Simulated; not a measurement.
**Geometry relaxation, with input and output: C6H6NO (charge +1) (part 1 of 2)**

C6H6NO, charge +1, computed with RKS PBE-D4/def2-SVP.

The geometry comes from this level: GFN2-xTB. Figures and captions count atoms from 1; the log counts them from 0 in places.

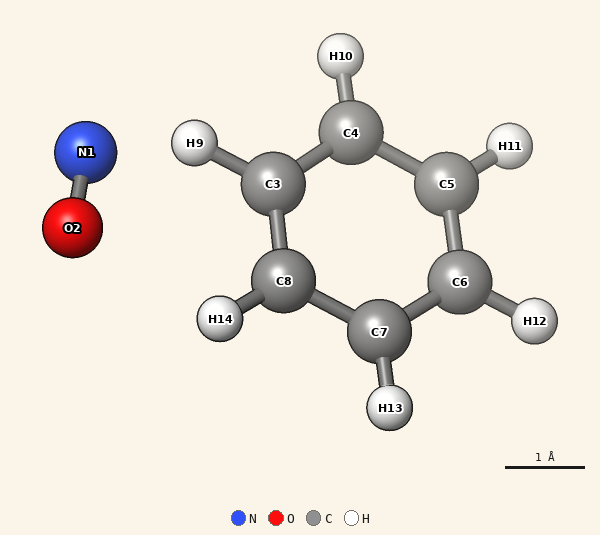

*The starting structure (ball-and-stick view, seen at a tilt; atoms are numbered from 1 in the order of the input).*

Bond lengths as drawn: C–C 1.37 to 1.39 Å, C–H 1.08 to 1.14 Å and N–O 1.11 Å.

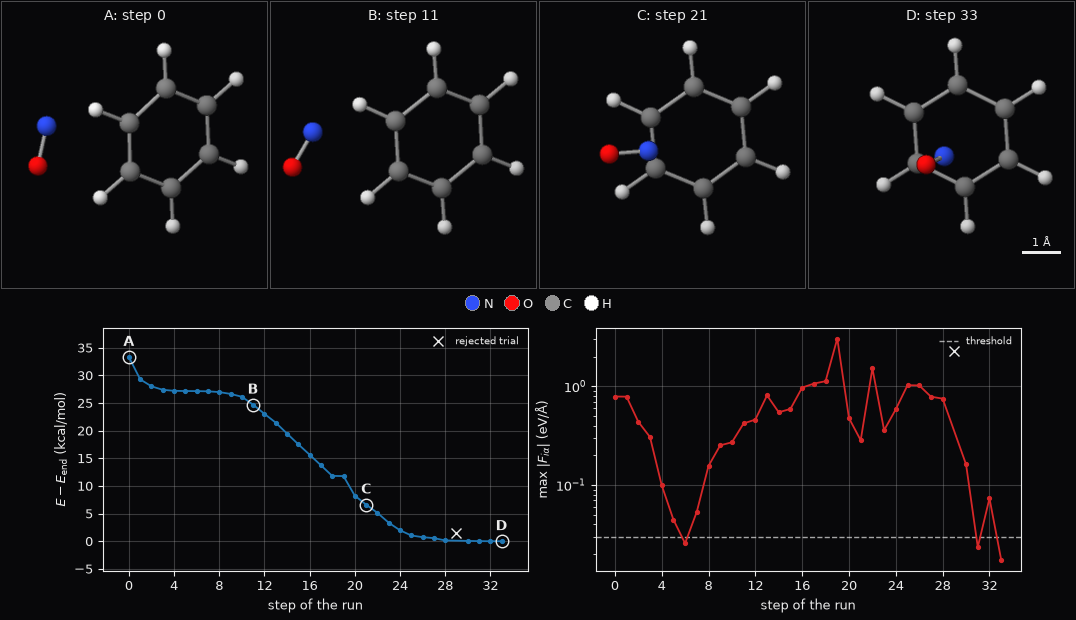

*Frames of the relaxation (ball-and-stick view, seen at a tilt) above the curves, on which the letters mark them (the first geometry is step 0 here and step 1 in the log).*

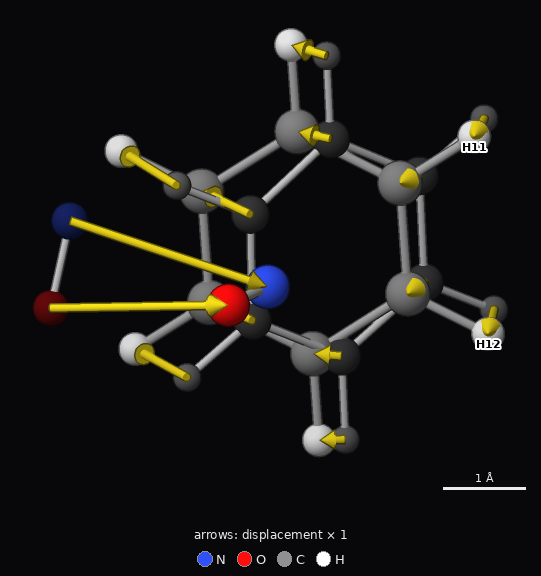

*Start (faint) and end (solid) with the displacements as yellow arrows, at true length (ball-and-stick view, seen at a tilt). The two geometries are laid on each other by the best rigid fit.*

The energy falls by 33.3 kcal/mol in 33 geometry steps. Largest force component: 0.79 eV/Å at the start, 0.018 eV/Å at the end. The line search rejected the trial step at point 29 (counted from 0) and went back. The atom that moves furthest after the best rigid fit is N1 (2.56 Å). By element the largest moves are N 2.56 Å, O 2.50 Å, H 1.55 Å, C 1.01 Å. Among the contacts that change: C3–C8 1.366 → 1.417 Å, C3–H9 1.142 → 1.101 Å, C3–C4 1.375 → 1.415 Å, C5–C6 1.381 → 1.409 Å. Among the angles that change: C4–C3–C8 124.8° → 119.9°, C3–C4–C5 116.2° → 120.0°, C3–C4–H10 123.0° → 119.9°. (Atoms are counted from 1 in the order of the input.)

These pictures come from the run below.

The input:
```yaml
crystal:
  periodic: [false, false, false]
  atoms:
    - { symbol: "N", position_ang: [-1.18799, 0.82482, -2.3382] }
    - { symbol: O, position_ang: [-0.16342, 1.07558, -2.6977] }
    - { symbol: C, position_ang: [-0.53068, -0.02778, -0.06179] }
    - { symbol: C, position_ang: [-1.15456, -0.54233, 1.05032] }
    - { symbol: C, position_ang: [-0.32541, -0.88915, 2.11494] }
    - { symbol: C, position_ang: [1.0423, -0.71489, 2.02848] }
    - { symbol: C, position_ang: [1.63295, -0.1941, 0.88838] }
    - { symbol: C, position_ang: [0.81737, 0.15754, -0.18449] }
    - { symbol: H, position_ang: [-1.19434, 0.26309, -0.94477] }
    - { symbol: H, position_ang: [-2.22151, -0.67695, 1.11437] }
    - { symbol: H, position_ang: [-0.78062, -1.2964, 3.00554] }
    - { symbol: H, position_ang: [1.67037, -0.98973, 2.86424] }
    - { symbol: H, position_ang: [2.70018, -0.05881, 0.81758] }
    - { symbol: H, position_ang: [1.2694, 0.56684, -1.08327] }
total_charge: 1
basis:
  gaussian: { orbitals: def2-SVP }
hamiltonian:
  xc: pbe
  dispersion: d4
relax:
  f_tol: 0.03
  max_steps: 200
```

Run as:
```bash
dft run input.yaml --threads 4 --pin off --max-ram 10240MiB --backend cpu --events-out ev --progress --plain --runs-dir out
```

What the program printed:
```
The last accepted step is kept in [file] (removed where the run ends without a failure and the disk answers)
Engine: dft, x86_64-unknown-linux-gnu
Functional definition: PBE
  parameter kappa = 0.804
  parameter beta = 0.06672455060314922
  exchange = pbe_x(kappa = kappa, mu = beta*pi^2/3)
  correlation = pbe_c(beta = beta)
1611 factors; their error is unknown
mean field evaluation 1: about -9806.2944 eV, gradient 8.0e1 eV
mean field evaluation 2: about -9639.6839 eV, gradient 2.2e2 eV
mean field evaluation 4: about -9725.7552 eV, gradient 1.4e2 eV
mean field evaluation 8: about -9822.3515 eV, gradient 3.8e1 eV
mean field evaluation 16: about -9826.8129 eV, gradient 1.7e-1 eV
mean field evaluation 32: about -9819.7013 eV, gradient 4.6e1 eV
mean field -9826.72190700 eV, -361.1253692909 hartree, gradient 2.0e-5 eV, S^2 0.000000; 4 other end points of the search recorded, 0 dependent functions left out
the calculation of the forces begins
reference -9826.72194071 eV, -361.1253705299 hartree; 28, 28 occupied and 114, 114 virtual orbitals, 1611 factors
relax step   1: F+E_penalty+E_count = -9827.04426712 eV  Δ(F+E_penalty+E_count) = +0.000e0 eV  max|allowed force component| = 7.900e-1 eV/Å  Δτ_max = 0.0000 Å  (203 SCF iters, accepted)
these checks for a lower state are left out or cut short: starts, cluster_reference, orbital_swaps, neighbouring_geometries, increment
1611 factors; their error is unknown
mean field evaluation 64: about -9826.9034 eV, gradient 3.2e-3 eV
mean field -9826.90337559 eV, -361.1320381386 hartree, gradient 4.0e-5 eV, S^2 0.000000; 0 other end points of the search recorded, 0 dependent functions left out
[... from here on the field's lines of each further geometry are left out, up to the last ...]
relax step   2: F+E_penalty+E_count = -9827.21970441 eV  Δ(F+E_penalty+E_count) = -1.754e-1 eV  max|allowed force component| = 7.874e-1 eV/Å  Δτ_max = 0.1940 Å  (51 SCF iters, accepted)
relax step   3: F+E_penalty+E_count = -9827.27445052 eV  Δ(F+E_penalty+E_count) = -5.475e-2 eV  max|allowed force component| = 4.386e-1 eV/Å  Δτ_max = 0.1090 Å  (43 SCF iters, accepted)
relax step   4: F+E_penalty+E_count = -9827.30183762 eV  Δ(F+E_penalty+E_count) = -2.739e-2 eV  max|allowed force component| = 3.074e-1 eV/Å  Δτ_max = 0.1613 Å  (51 SCF iters, accepted)
relax step   5: F+E_penalty+E_count = -9827.30968572 eV  Δ(F+E_penalty+E_count) = -7.848e-3 eV  max|allowed force component| = 1.001e-1 eV/Å  Δτ_max = 0.1111 Å  (65 SCF iters, accepted)
relax step   6: F+E_penalty+E_count = -9827.31144093 eV  Δ(F+E_penalty+E_count) = -1.755e-3 eV  max|allowed force component| = 4.482e-2 eV/Å  Δτ_max = 0.0397 Å  (56 SCF iters, accepted)
relax step   7: F+E_penalty+E_count = -9827.31201182 eV  Δ(F+E_penalty+E_count) = -5.709e-4 eV  max|allowed force component| = 2.573e-2 eV/Å  Δτ_max = 0.0160 Å  (65 SCF iters, accepted)
relax step   8: F+E_penalty+E_count = -9827.31374736 eV  Δ(F+E_penalty+E_count) = -1.736e-3 eV  max|allowed force component| = 5.376e-2 eV/Å  Δτ_max = 0.0318 Å  (63 SCF iters, accepted)
relax step   9: F+E_penalty+E_count = -9827.31962862 eV  Δ(F+E_penalty+E_count) = -5.881e-3 eV  max|allowed force component| = 1.565e-1 eV/Å  Δτ_max = 0.0577 Å  (61 SCF iters, accepted)
relax step  10: F+E_penalty+E_count = -9827.33408424 eV  Δ(F+E_penalty+E_count) = -1.446e-2 eV  max|allowed force component| = 2.529e-1 eV/Å  Δτ_max = 0.0872 Å  (59 SCF iters, accepted)
relax step  11: F+E_penalty+E_count = -9827.35619291 eV  Δ(F+E_penalty+E_count) = -2.211e-2 eV  max|allowed force component| = 2.717e-1 eV/Å  Δτ_max = 0.1338 Å  (60 SCF iters, accepted)
relax step  12: F+E_penalty+E_count = -9827.41864180 eV  Δ(F+E_penalty+E_count) = -6.245e-2 eV  max|allowed force component| = 4.215e-1 eV/Å  Δτ_max = 0.2000 Å  (79 SCF iters, accepted)
relax step  13: F+E_penalty+E_count = -9827.49028802 eV  Δ(F+E_penalty+E_count) = -7.165e-2 eV  max|allowed force component| = 4.612e-1 eV/Å  Δτ_max = 0.1949 Å  (77 SCF iters, accepted)
relax step  14: F+E_penalty+E_count = -9827.55940437 eV  Δ(F+E_penalty+E_count) = -6.912e-2 eV  max|allowed force component| = 8.114e-1 eV/Å  Δτ_max = 0.1944 Å  (52 SCF iters, accepted)
relax step  15: F+E_penalty+E_count = -9827.64484976 eV  Δ(F+E_penalty+E_count) = -8.545e-2 eV  max|allowed force component| = 5.468e-1 eV/Å  Δτ_max = 0.1949 Å  (44 SCF iters, accepted)
relax step  16: F+E_penalty+E_count = -9827.72952051 eV  Δ(F+E_penalty+E_count) = -8.467e-2 eV  max|allowed force component| = 5.916e-1 eV/Å  Δτ_max = 0.1998 Å  (44 SCF iters, accepted)
relax step  17: F+E_penalty+E_count = -9827.81081759 eV  Δ(F+E_penalty+E_count) = -8.130e-2 eV  max|allowed force component| = 9.726e-1 eV/Å  Δτ_max = 0.1951 Å  (44 SCF iters, accepted)
relax step  18: F+E_penalty+E_count = -9827.89397861 eV  Δ(F+E_penalty+E_count) = -8.316e-2 eV  max|allowed force component| = 1.068e0 eV/Å  Δτ_max = 0.1961 Å  (43 SCF iters, accepted)
relax step  19: F+E_penalty+E_count = -9827.97714469 eV  Δ(F+E_penalty+E_count) = -8.317e-2 eV  max|allowed force component| = 1.129e0 eV/Å  Δτ_max = 0.1949 Å  (43 SCF iters, accepted)
relax step  20: F+E_penalty+E_count = -9827.97882110 eV  Δ(F+E_penalty+E_count) = -1.676e-3 eV  max|allowed force component| = 3.052e0 eV/Å  Δτ_max = 0.1972 Å  (43 SCF iters, accepted)
relax step  21: F+E_penalty+E_count = -9828.13230445 eV  Δ(F+E_penalty+E_count) = -1.535e-1 eV  max|allowed force component| = 4.770e-1 eV/Å  Δτ_max = 0.1945 Å  (43 SCF iters, accepted)
relax step  22: F+E_penalty+E_count = -9828.20253019 eV  Δ(F+E_penalty+E_count) = -7.023e-2 eV  max|allowed force component| = 2.849e-1 eV/Å  Δτ_max = 0.1951 Å  (42 SCF iters, accepted)
relax step  23: F+E_penalty+E_count = -9828.26718074 eV  Δ(F+E_penalty+E_count) = -6.465e-2 eV  max|allowed force component| = 1.522e0 eV/Å  Δτ_max = 0.1950 Å  (43 SCF iters, accepted)
relax step  24: F+E_penalty+E_count = -9828.34433242 eV  Δ(F+E_penalty+E_count) = -7.715e-2 eV  max|allowed force component| = 3.598e-1 eV/Å  Δτ_max = 0.1950 Å  (35 SCF iters, accepted)
relax step  25: F+E_penalty+E_count = -9828.40390630 eV  Δ(F+E_penalty+E_count) = -5.957e-2 eV  max|allowed force component| = 5.868e-1 eV/Å  Δτ_max = 0.1992 Å  (35 SCF iters, accepted)
relax step  26: F+E_penalty+E_count = -9828.44459094 eV  Δ(F+E_penalty+E_count) = -4.068e-2 eV  max|allowed force component| = 1.029e0 eV/Å  Δτ_max = 0.1999 Å  (41 SCF iters, accepted)
relax step  27: F+E_penalty+E_count = -9828.45794159 eV  Δ(F+E_penalty+E_count) = -1.335e-2 eV  max|allowed force component| = 1.023e0 eV/Å  Δτ_max = 0.1994 Å  (36 SCF iters, accepted)
relax step  28: F+E_penalty+E_count = -9828.46538503 eV  Δ(F+E_penalty+E_count) = -7.443e-3 eV  max|allowed force component| = 7.869e-1 eV/Å  Δτ_max = 0.0392 Å  (35 SCF iters, accepted)
relax step  29: F+E_penalty+E_count = -9828.48345851 eV  Δ(F+E_penalty+E_count) = -1.807e-2 eV  max|allowed force component| = 7.520e-1 eV/Å  Δτ_max = 0.0829 Å  (35 SCF iters, accepted)
relax step  30: F+E_penalty+E_count = -9828.42158960 eV  Δ(F+E_penalty+E_count) = +6.187e-2 eV  max|allowed force component| = 2.290e0 eV/Å  Δτ_max = 0.0382 Å  (35 SCF iters, rejected (line search))
relax step  31: F+E_penalty+E_count = -9828.48720969 eV  Δ(F+E_penalty+E_count) = -3.751e-3 eV  max|allowed force component| = 1.623e-1 eV/Å  Δτ_max = 0.0186 Å  (36 SCF iters, accepted)
relax step  32: F+E_penalty+E_count = -9828.48900221 eV  Δ(F+E_penalty+E_count) = -1.793e-3 eV  max|allowed force component| = 2.357e-2 eV/Å  Δτ_max = 0.0589 Å  (35 SCF iters, accepted)
relax step  33: F+E_penalty+E_count = -9828.48981190 eV  Δ(F+E_penalty+E_count) = -8.097e-4 eV  max|allowed force component| = 7.345e-2 eV/Å  Δτ_max = 0.0667 Å  (35 SCF iters, accepted)
the calculation of the forces begins
reference -9828.12848676 eV, -361.1770601437 hartree; 28, 28 occupied and 114, 114 virtual orbitals, 1611 factors
```

Timing: the run behind this (14 atoms in its input) needed 2.6 min (wall time) on 4 threads of Intel Xeon Platinum 8259CL (Skylake/Cascade Lake), with a peak memory of 0.24 GiB. The host was shared, and the program was a development build.
